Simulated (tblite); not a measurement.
**C6H9FOSi: geometry relaxation (part 1 of 4)**

C6H9FOSi, computed with GFN2-xTB geometry optimisation, gas phase (tblite 0.8.0).

It belongs to a series of runs on one base structure; here: H on Si replaced by allyl.

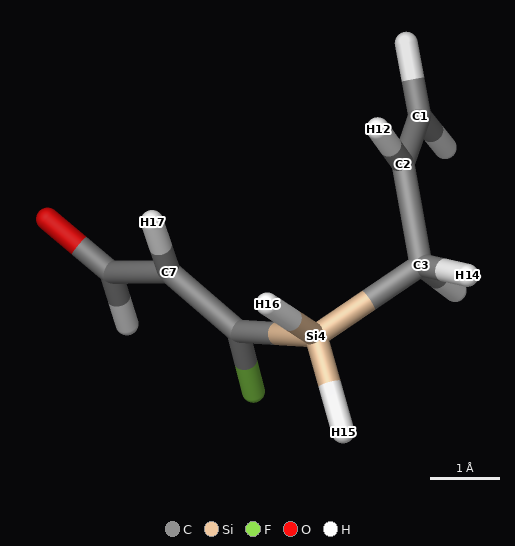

Figure 1. The input geometry (stick view, seen at a tilt; atoms are numbered from 1 in the order of the input).

### Key numbers

| quantity | value |
| --- | --- |
| outcome | converged |
| total energy | −758.3435 eV |
| hardware | 1 CPU thread, shared host |
| wall time | 1 s |
| peak memory | 0.18 GiB |

### Input file
```
{"job": {"kind": "relax", "xc": "GFN2-xTB", "basis": "xTB"}, "charge": 0, "multiplicity": 1}
C      2.055500     1.317100    -1.185000
C      2.010100     0.605100    -0.064600
C      1.752600    -0.883800    -0.004800
Si     0.163900    -1.366000     0.879300
C     -1.331600    -0.730500     0.028300
F     -1.844100    -1.501200    -0.971700
C     -1.921000     0.440600     0.304400
C     -3.105200     0.876000    -0.441100
O     -3.656000     1.933900    -0.192900
H      1.859400     0.871500    -2.152200
H      2.260700     2.382400    -1.160900
H      2.220700     1.099400     0.891300
H      1.702900    -1.293900    -1.012500
H      2.594400    -1.364300     0.490400
H      0.087000    -2.846200     0.982300
H      0.194500    -0.841200     2.289800
H     -1.577000     1.118600     1.084400
H     -3.475600     0.188800    -1.236200
```

The first line tells a small driver script what to run in tblite; the rest is the geometry in Å.

Launch command:
```bash
OMP_NUM_THREADS=1 python <driver script> task.json out
```

### Output
```
step      E/eV     max force
  0    -758.15270    2.326
  1    -758.24547    1.284
  2    -758.27837    0.944
  3    -758.29345    0.304
  4    -758.30709    0.354
  5    -758.31316    0.247
  6    -758.31718    0.184
  7    -758.32005    0.157
  8    -758.32220    0.142
  9    -758.32333    0.098
 10    -758.32399    0.059
 11    -758.32468    0.074
 12    -758.32537    0.068
 13    -758.32599    0.057
 14    -758.32650    0.051
 15    -758.32701    0.059
 16    -758.32751    0.062
 17    -758.32787    0.042
 18    -758.32809    0.038
 19    -758.32828    0.035
 20    -758.32853    0.050
 21    -758.32884    0.053
 22    -758.32915    0.038
 23    -758.32943    0.040
 24    -758.32972    0.045
 25    -758.33002    0.047
 26    -758.33029    0.042
 27    -758.33050    0.039
 28    -758.33069    0.035
 29    -758.33091    0.052
 30    -758.33114    0.049
 31    -758.33133    0.046
 32    -758.33149    0.043
 33    -758.33167    0.039
 34    -758.33190    0.042
 35    -758.33215    0.040
 36    -758.33237    0.033
 37    -758.33253    0.032
 38    -758.33267    0.031
 39    -758.33281    0.035
 40    -758.33298    0.039
 41    -758.33316    0.032
 42    -758.33337    0.040
 43    -758.33362    0.039
 44    -758.33392    0.041
 45    -758.33430    0.051
 46    -758.33471    0.053
 47    -758.33509    0.047
 48    -758.33545    0.046
 49    -758.33590    0.062
 50    -758.33654    0.089
 51    -758.33738    0.086
 52    -758.33824    0.082
 53    -758.33889    0.061
 54    -758.33935    0.068
 55    -758.33975    0.077
 56    -758.34016    0.053
 57    -758.34049    0.057
 58    -758.34073    0.077
 59    -758.34112    0.083
 60    -758.34169    0.089
 61    -758.34226    0.086
 62    -758.34255    0.043
 63    -758.34268    0.022
 64    -758.34276    0.021
 65    -758.34285    0.024
 66    -758.34295    0.027
 67    -758.34303    0.022
 68    -758.34310    0.023
 69    -758.34317    0.021
 70    -758.34324    0.020
 71    -758.34330    0.020
 72    -758.34334    0.016
 73    -758.34339    0.017
 74    -758.34344    0.019
 75    -758.34350    0.017
 76    -758.34352    0.014
 77    -758.34354    0.009
```

### Trajectory as extended XYZ (Å, eV, eV/Å), 45 of the 78 frames kept, from step=0 to step=77
```
18
Properties=species:S:1:pos:R:3:forces:R:3 step=0 energy=-758.15270
C     2.0555    1.3171   -1.1850   -0.1400  -0.0920   0.3830
C     2.0101    0.6051   -0.0646    0.1420  -0.0500  -0.1000
C     1.7526   -0.8838   -0.0048    0.3500   0.6740  -0.3690
Si    0.1639   -1.3660    0.8793    0.9550  -1.0020   1.8690
C    -1.3316   -0.7305    0.0283   -0.9360   0.5330  -0.5820
F    -1.8441   -1.5012   -0.9717    0.2100   0.2690   0.3860
C    -1.9210    0.4406    0.3044   -0.4360  -0.1440  -0.4570
C    -3.1052    0.8760   -0.4411   -0.3110   0.9690   0.4250
O    -3.6560    1.9339   -0.1929    0.1520  -0.7720  -0.4190
H     1.8594    0.8715   -2.1522    0.0670   0.1090   0.1490
H     2.2607    2.3824   -1.1609   -0.0550  -0.3030  -0.0930
H     2.2207    1.0994    0.8913   -0.1520  -0.3200  -0.3550
H     1.7029   -1.2939   -1.0125    0.1320   0.0880  -0.1850
H     2.5944   -1.3643    0.4904    0.0210  -0.0120   0.0980
H     0.0870   -2.8462    0.9823   -0.0460   0.3140  -0.1500
H     0.1945   -0.8412    2.2898   -0.1200  -0.0910  -0.6040
H    -1.5770    1.1186    1.0844    0.0250  -0.4270  -0.2820
H    -3.4756    0.1888   -1.2362    0.1420   0.2560   0.2870
18
Properties=species:S:1:pos:R:3:forces:R:3 step=2 energy=-758.27837
C     2.0507    1.3158   -1.1776   -0.0920  -0.0170  -0.0280
C     2.0149    0.6024   -0.0657    0.0740  -0.0150  -0.0970
C     1.7623   -0.8667   -0.0142   -0.0190  -0.1960   0.0620
Si    0.1878   -1.3915    0.9298    0.0120   0.0900  -0.1080
C    -1.3465   -0.7216    0.0179    0.5150  -0.0410   0.4380
F    -1.8392   -1.4951   -0.9628    0.0110  -0.0750  -0.0510
C    -1.9369    0.4432    0.2929   -0.0220  -0.0720  -0.0680
C    -3.1055    0.8835   -0.4356   -0.5340   0.7770   0.0490
O    -3.6648    1.9341   -0.2010   -0.0120  -0.3210  -0.2350
H     1.8618    0.8753   -2.1463    0.0320   0.0380   0.0890
H     2.2588    2.3730   -1.1638   -0.0260  -0.0440  -0.0310
H     2.2159    1.0892    0.8809   -0.0500  -0.1130   0.0170
H     1.7074   -1.2903   -1.0186    0.0900   0.1360  -0.0880
H     2.5951   -1.3636    0.4927    0.0310   0.0970  -0.0340
H     0.0855   -2.8395    0.9776   -0.0320  -0.2300  -0.0640
H     0.1907   -0.8428    2.2740   -0.0640   0.1480   0.1970
H    -1.5761    1.1029    1.0740    0.0370  -0.2620  -0.1530
H    -3.4706    0.1980   -1.2259    0.0480   0.1010   0.1050
18
Properties=species:S:1:pos:R:3:forces:R:3 step=4 energy=-758.30709
C     2.0455    1.3153   -1.1770   -0.0210   0.0260  -0.0240
C     2.0189    0.5995   -0.0694   -0.0210  -0.1150   0.0770
C     1.7635   -0.8710   -0.0143   -0.0060  -0.0490  -0.0380
Si    0.1947   -1.3943    0.9368    0.0450  -0.0300  -0.0430
C    -1.3312   -0.7198    0.0323   -0.0510  -0.1640  -0.1470
F    -1.8350   -1.4958   -0.9599    0.2230   0.0280   0.2080
C    -1.9409    0.4381    0.2860   -0.0830   0.1640   0.0360
C    -3.1186    0.9004   -0.4362    0.0900  -0.1160  -0.0110
O    -3.6785    1.9395   -0.2096   -0.2270   0.2710  -0.0180
H     1.8635    0.8773   -2.1420   -0.0180  -0.0440  -0.0800
H     2.2571    2.3693   -1.1658   -0.0190   0.0470  -0.0040
H     2.2124    1.0814    0.8797   -0.0180  -0.0630   0.0490
H     1.7128   -1.2829   -1.0241    0.0630   0.0670  -0.0450
H     2.5976   -1.3591    0.4918    0.1020   0.0210  -0.0130
H     0.0836   -2.8485    0.9734   -0.0150  -0.0940  -0.0460
H     0.1867   -0.8359    2.2801   -0.0370   0.1060   0.1520
H    -1.5734    1.0877    1.0657    0.0650  -0.0830  -0.0010
H    -3.4677    0.2052   -1.2190   -0.0720   0.0280  -0.0530
18
Properties=species:S:1:pos:R:3:forces:R:3 step=5 energy=-758.31316
C     2.0431    1.3154   -1.1768   -0.0020  -0.0480   0.0500
C     2.0201    0.5964   -0.0696   -0.0500  -0.0180   0.0070
C     1.7640   -0.8731   -0.0153    0.0350  -0.0310  -0.0330
Si    0.1987   -1.3965    0.9397   -0.0030  -0.0310   0.0110
C    -1.3273   -0.7216    0.0345   -0.2020   0.1060  -0.0940
F    -1.8293   -1.4954   -0.9549    0.1890  -0.0690   0.1100
C    -1.9440    0.4388    0.2839    0.0080  -0.0160  -0.0090
C    -3.1226    0.9063   -0.4360    0.1090  -0.1440  -0.0100
O    -3.6869    1.9448   -0.2136   -0.1400   0.1900   0.0010
H     1.8639    0.8773   -2.1419   -0.0270  -0.0500  -0.0930
H     2.2561    2.3686   -1.1667   -0.0210   0.0620   0.0090
H     2.2108    1.0773    0.8800   -0.0060  -0.0470   0.0640
H     1.7161   -1.2789   -1.0271    0.0500   0.0280  -0.0430
H     2.6004   -1.3571    0.4913    0.0980  -0.0010  -0.0240
H     0.0827   -2.8533    0.9709   -0.0050  -0.0360  -0.0350
H     0.1845   -0.8315    2.2847   -0.0240   0.0630   0.0780
H    -1.5712    1.0805    1.0625    0.0870   0.0240   0.0930
H    -3.4679    0.2085   -1.2172   -0.0960   0.0190  -0.0800
18
Properties=species:S:1:pos:R:3:forces:R:3 step=7 energy=-758.32005
C     2.0405    1.3140   -1.1762    0.0070  -0.0600   0.0490
C     2.0189    0.5926   -0.0686   -0.0460   0.0700  -0.0610
C     1.7667   -0.8772   -0.0173    0.0370  -0.0110   0.0050
Si    0.2014   -1.3992    0.9436   -0.0600   0.0240   0.0450
C    -1.3291   -0.7183    0.0358   -0.0060   0.0600   0.0460
F    -1.8153   -1.5006   -0.9469    0.0690  -0.1350  -0.0410
C    -1.9475    0.4407    0.2819   -0.0230   0.0820   0.0330
C    -3.1264    0.9122   -0.4360   -0.0570   0.0460  -0.0230
O    -3.6985    1.9524   -0.2191    0.0790  -0.1080  -0.0120
H     1.8631    0.8753   -2.1448   -0.0140  -0.0120   0.0050
H     2.2536    2.3696   -1.1671   -0.0410  -0.0220   0.0180
H     2.2086    1.0702    0.8832   -0.0080  -0.0320   0.0410
H     1.7221   -1.2737   -1.0326    0.0310  -0.0190  -0.0230
H     2.6081   -1.3550    0.4891    0.0600  -0.0170  -0.0470
H     0.0814   -2.8599    0.9665   -0.0010   0.0470  -0.0210
H     0.1811   -0.8242    2.2924   -0.0060  -0.0080  -0.0490
H    -1.5647    1.0739    1.0635    0.0400   0.0540   0.0730
H    -3.4727    0.2134   -1.2189   -0.0620   0.0400  -0.0370
18
Properties=species:S:1:pos:R:3:forces:R:3 step=9 energy=-758.32333
C     2.0397    1.3121   -1.1763   -0.0110  -0.0410   0.0550
C     2.0153    0.5920   -0.0677   -0.0060   0.0260  -0.0520
C     1.7697   -0.8800   -0.0182   -0.0050  -0.0030   0.0120
Si    0.1994   -1.3987    0.9465    0.0090   0.0420  -0.0090
C    -1.3316   -0.7138    0.0377    0.0790  -0.0290   0.0510
F    -1.8029   -1.5103   -0.9436    0.0220  -0.0090   0.0060
C    -1.9499    0.4458    0.2829   -0.0010   0.0100   0.0060
C    -3.1293    0.9145   -0.4378   -0.0290   0.0280  -0.0140
O    -3.7017    1.9538   -0.2218    0.0420  -0.0370   0.0040
H     1.8618    0.8734   -2.1461   -0.0030   0.0010   0.0460
H     2.2496    2.3689   -1.1661   -0.0420  -0.0380   0.0100
H     2.2069    1.0647    0.8872   -0.0210  -0.0150   0.0000
H     1.7270   -1.2721   -1.0364    0.0120  -0.0240   0.0210
H     2.6159   -1.3549    0.4850    0.0110  -0.0070  -0.0500
H     0.0807   -2.8606    0.9630   -0.0080   0.0690  -0.0120
H     0.1789   -0.8205    2.2943    0.0010  -0.0180  -0.0540
H    -1.5591    1.0742    1.0686   -0.0380   0.0210  -0.0180
H    -3.4793    0.2180   -1.2226   -0.0110   0.0250  -0.0020
18
Properties=species:S:1:pos:R:3:forces:R:3 step=10 energy=-758.32399
C     2.0396    1.3114   -1.1760   -0.0160  -0.0170   0.0280
C     2.0145    0.5922   -0.0678    0.0010  -0.0180  -0.0010
C     1.7700   -0.8802   -0.0181   -0.0050  -0.0040   0.0010
Si    0.1990   -1.3977    0.9466    0.0380   0.0290  -0.0250
C    -1.3310   -0.7134    0.0388    0.0430  -0.0210   0.0190
F    -1.8008   -1.5120   -0.9432    0.0270   0.0260   0.0360
C    -1.9500    0.4465    0.2833    0.0080  -0.0240  -0.0090
C    -3.1298    0.9145   -0.4385    0.0160  -0.0120  -0.0020
O    -3.7009    1.9533   -0.2218    0.0030   0.0260   0.0120
H     1.8615    0.8731   -2.1453   -0.0040  -0.0080   0.0290
H     2.2482    2.3679   -1.1656   -0.0360  -0.0170   0.0090
H     2.2064    1.0638    0.8877   -0.0230  -0.0110  -0.0050
H     1.7278   -1.2727   -1.0363    0.0050  -0.0200   0.0230
H     2.6172   -1.3552    0.4833    0.0060  -0.0030  -0.0400
H     0.0805   -2.8588    0.9623   -0.0090   0.0550  -0.0110
H     0.1788   -0.8207    2.2931    0.0020  -0.0050  -0.0250
H    -1.5591    1.0753    1.0694   -0.0480   0.0110  -0.0330
H    -3.4806    0.2190   -1.2234   -0.0050   0.0120  -0.0060
18
Properties=species:S:1:pos:R:3:forces:R:3 step=12 energy=-758.32537
C     2.0379    1.3093   -1.1741   -0.0240   0.0070   0.0060
C     2.0129    0.5907   -0.0671    0.0120  -0.0420   0.0380
C     1.7709   -0.8812   -0.0182    0.0240  -0.0160  -0.0230
Si    0.2013   -1.3941    0.9458    0.0570  -0.0020  -0.0180
C    -1.3276   -0.7127    0.0422   -0.0260   0.0150  -0.0390
F    -1.7939   -1.5144   -0.9398    0.0200   0.0400   0.0410
C    -1.9500    0.4464    0.2831   -0.0010  -0.0280  -0.0200
C    -3.1303    0.9148   -0.4398    0.0490  -0.0460   0.0110
O    -3.6995    1.9537   -0.2214   -0.0160   0.0630   0.0200
H     1.8605    0.8717   -2.1422   -0.0110  -0.0320  -0.0190
H     2.2426    2.3651   -1.1641   -0.0220   0.0340   0.0120
H     2.2034    1.0607    0.8887   -0.0190   0.0050   0.0130
H     1.7300   -1.2749   -1.0354   -0.0150  -0.0150  -0.0060
H     2.6209   -1.3560    0.4774    0.0110  -0.0090  -0.0010
H     0.0794   -2.8524    0.9600   -0.0100   0.0020  -0.0080
H     0.1785   -0.8206    2.2899    0.0100   0.0250   0.0370
H    -1.5620    1.0778    1.0688   -0.0470   0.0040  -0.0360
H    -3.4838    0.2221   -1.2255    0.0080  -0.0060  -0.0070
18
Properties=species:S:1:pos:R:3:forces:R:3 step=14 energy=-758.32650
C     2.0343    1.3073   -1.1715   -0.0210   0.0140  -0.0100
C     2.0122    0.5874   -0.0652    0.0170   0.0050   0.0050
C     1.7740   -0.8838   -0.0197    0.0410  -0.0180  -0.0180
Si    0.2068   -1.3907    0.9451    0.0060  -0.0050   0.0240
C    -1.3241   -0.7109    0.0444   -0.0010   0.0270  -0.0250
F    -1.7852   -1.5158   -0.9345   -0.0170  -0.0030  -0.0250
C    -1.9511    0.4458    0.2817   -0.0130   0.0090  -0.0070
C    -3.1304    0.9156   -0.4405   -0.0100   0.0040  -0.0020
O    -3.6986    1.9561   -0.2208    0.0290  -0.0070   0.0110
H     1.8588    0.8683   -2.1399   -0.0070  -0.0210  -0.0060
H     2.2351    2.3641   -1.1617   -0.0260   0.0220   0.0130
H     2.1991    1.0572    0.8911   -0.0120   0.0070   0.0220
H     1.7318   -1.2775   -1.0360   -0.0220  -0.0130  -0.0370
H     2.6262   -1.3573    0.4714    0.0250  -0.0270   0.0260
H     0.0775   -2.8468    0.9567   -0.0060  -0.0310  -0.0030
H     0.1785   -0.8182    2.2894    0.0230   0.0260   0.0380
H    -1.5670    1.0797    1.0660   -0.0240   0.0210  -0.0060
H    -3.4866    0.2257   -1.2277    0.0180  -0.0090   0.0000
18
Properties=species:S:1:pos:R:3:forces:R:3 step=16 energy=-758.32751
C     2.0294    1.3064   -1.1696   -0.0070   0.0030  -0.0010
C     2.0131    0.5850   -0.0635    0.0110   0.0250  -0.0300
C     1.7796   -0.8874   -0.0223    0.0140  -0.0070   0.0100
Si    0.2121   -1.3880    0.9460   -0.0360  -0.0010   0.0350
C    -1.3207   -0.7079    0.0443    0.0370   0.0020   0.0040
F    -1.7794   -1.5165   -0.9317   -0.0270  -0.0160  -0.0530
C    -1.9528    0.4458    0.2800    0.0030   0.0230   0.0100
C    -3.1308    0.9160   -0.4413   -0.0400   0.0370  -0.0130
O    -3.6957    1.9584   -0.2192    0.0300  -0.0410  -0.0070
H     1.8569    0.8638   -2.1381    0.0010   0.0100   0.0250
H     2.2264    2.3649   -1.1587   -0.0380  -0.0120   0.0030
H     2.1943    1.0547    0.8946   -0.0050  -0.0080  -0.0020
H     1.7316   -1.2809   -1.0389   -0.0020   0.0020  -0.0160
H     2.6325   -1.3606    0.4681    0.0190  -0.0280   0.0110
H     0.0753   -2.8441    0.9538   -0.0010  -0.0210   0.0060
H     0.1807   -0.8142    2.2919    0.0320   0.0100   0.0020
H    -1.5738    1.0833    1.0628    0.0030   0.0270   0.0200
H    -3.4875    0.2279   -1.2297    0.0080  -0.0050  -0.0030
18
Properties=species:S:1:pos:R:3:forces:R:3 step=18 energy=-758.32809
C     2.0264    1.3065   -1.1688   -0.0010  -0.0060   0.0090
C     2.0144    0.5842   -0.0634    0.0000  -0.0130  -0.0050
C     1.7833   -0.8896   -0.0232   -0.0140  -0.0030   0.0190
Si    0.2135   -1.3869    0.9477   -0.0120  -0.0080   0.0040
C    -1.3182   -0.7061    0.0431    0.0070  -0.0060  -0.0020
F    -1.7783   -1.5164   -0.9330   -0.0010   0.0190  -0.0150
C    -1.9530    0.4464    0.2795    0.0160   0.0050   0.0050
C    -3.1312    0.9159   -0.4423    0.0070   0.0020  -0.0040
O    -3.6929    1.9588   -0.2180   -0.0150  -0.0020  -0.0160
H     1.8557    0.8617   -2.1362    0.0000   0.0160   0.0090
H     2.2195    2.3654   -1.1569   -0.0380  -0.0040  -0.0040
H     2.1916    1.0536    0.8962    0.0020  -0.0130  -0.0170
H     1.7308   -1.2830   -1.0409    0.0140   0.0150   0.0210
H     2.6364   -1.3643    0.4673   -0.0040  -0.0110  -0.0120
H     0.0741   -2.8437    0.9529    0.0000  -0.0030   0.0120
H     0.1842   -0.8116    2.2935    0.0290   0.0050  -0.0090
H    -1.5778    1.0872    1.0620    0.0130   0.0060   0.0110
H    -3.4872    0.2282   -1.2311   -0.0030   0.0010  -0.0050
18
Properties=species:S:1:pos:R:3:forces:R:3 step=19 energy=-758.32828
C     2.0256    1.3065   -1.1684   -0.0020  -0.0070   0.0090
C     2.0148    0.5838   -0.0635   -0.0050  -0.0260   0.0120
C     1.7840   -0.8903   -0.0229   -0.0160  -0.0040   0.0140
Si    0.2133   -1.3868    0.9485    0.0060  -0.0110  -0.0100
C    -1.3173   -0.7056    0.0425   -0.0120   0.0000  -0.0070
F    -1.7783   -1.5160   -0.9341    0.0100   0.0320   0.0030
C    -1.9526    0.4467    0.2795    0.0150  -0.0010  -0.0020
C    -3.1312    0.9159   -0.4428    0.0280  -0.0150   0.0000
O    -3.6924    1.9587   -0.2181   -0.0280   0.0140  -0.0150
H     1.8554    0.8617   -2.1354   -0.0030   0.0100  -0.0070
H     2.2164    2.3655   -1.1565   -0.0330   0.0060  -0.0020
H     2.1910    1.0530    0.8961    0.0050  -0.0090  -0.0120
H     1.7308   -1.2831   -1.0409    0.0130   0.0140   0.0260
H     2.6374   -1.3658    0.4669   -0.0120  -0.0040  -0.0140
H     0.0738   -2.8438    0.9531    0.0000   0.0000   0.0130
H     0.1861   -0.8107    2.2938    0.0250   0.0050  -0.0070
H    -1.5786    1.0886    1.0623    0.0120  -0.0060   0.0010
H    -3.4871    0.2282   -1.2316   -0.0020   0.0030  -0.0030
18
Properties=species:S:1:pos:R:3:forces:R:3 step=21 energy=-758.32884
C     2.0224    1.3055   -1.1665   -0.0130  -0.0070   0.0000
C     2.0155    0.5808   -0.0633   -0.0170  -0.0190   0.0330
C     1.7857   -0.8930   -0.0214   -0.0060  -0.0050  -0.0070
Si    0.2136   -1.3871    0.9503    0.0270  -0.0080  -0.0280
C    -1.3147   -0.7040    0.0415   -0.0350   0.0160  -0.0010
F    -1.7764   -1.5129   -0.9367    0.0250   0.0420   0.0210
C    -1.9509    0.4482    0.2793    0.0000   0.0000  -0.0140
C    -3.1304    0.9164   -0.4442    0.0370  -0.0240   0.0020
O    -3.6923    1.9588   -0.2198   -0.0250   0.0180  -0.0100
H     1.8540    0.8617   -2.1333   -0.0100  -0.0070  -0.0360
H     2.2042    2.3658   -1.1551   -0.0180   0.0130   0.0110
H     2.1890    1.0499    0.8959    0.0140   0.0060   0.0190
H     1.7323   -1.2829   -1.0399    0.0010  -0.0060   0.0080
H     2.6404   -1.3705    0.4643   -0.0180   0.0040   0.0000
H     0.0727   -2.8440    0.9540   -0.0020   0.0030   0.0180
H     0.1936   -0.8074    2.2941    0.0140   0.0010  -0.0070
H    -1.5800    1.0921    1.0627    0.0140  -0.0280  -0.0140
H    -3.4872    0.2290   -1.2334    0.0110   0.0020   0.0070
```

Hardware used: one thread of Arm Neoverse N1. The machine was shared with other jobs.
